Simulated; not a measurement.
# Neighbours in ScAlN₂, shell by shell

ScAlN₂, tetragonal, space group P4/mmm (No. 123), with a = 3.046 Å and c = 4.319 Å. Cell and atoms were relaxed with r²SCAN.

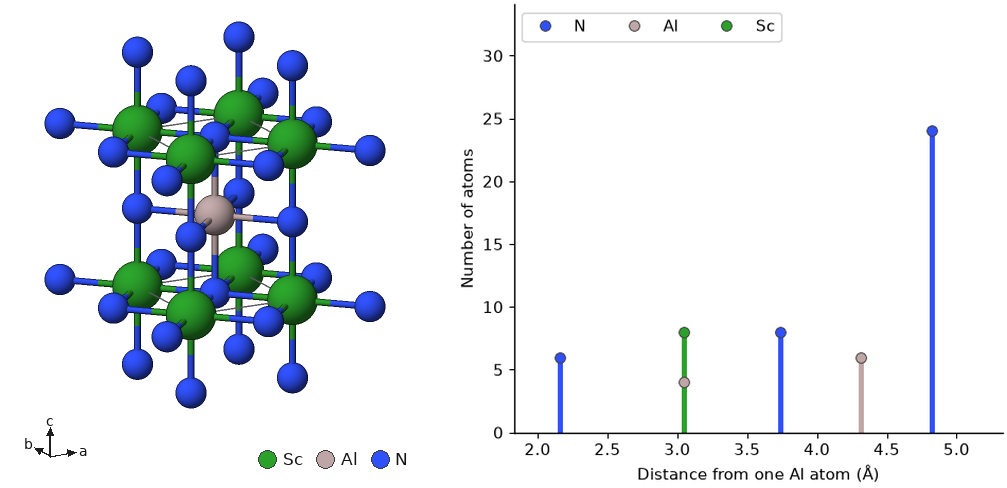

Counting outward from one Al, the atoms come in shells: 6 N at 2.16 Å, 4 Al at 3.05 Å, 8 Sc at 3.05 Å and 8 N at 3.73 Å. A pair distribution function has its peaks at these distances, each broadened by the atoms' motion. The nearest other Al atoms lie 3.05 Å away, 1.41 times as far as the first shell.

| distance (Å) | element | atoms |
| --- | --- | --- |
| 2.156 | N | 6 |
| 3.046 | Al | 4 |
| 3.050 | Sc | 8 |
| 3.734 | N | 8 |
| 4.311 | Al | 6 |
| 4.820 | N | 24 |

This arrangement was built for the calculation; it isn't taken from a measured crystal.

Run time: 28 s on 4 threads of Intel Xeon at 2.50GHz (Skylake/Cascade Lake), shared host (cell relaxation, r2SCAN, ScAlN2, 4 atoms, k-mesh 8×8×6, cutoff 600 eV).
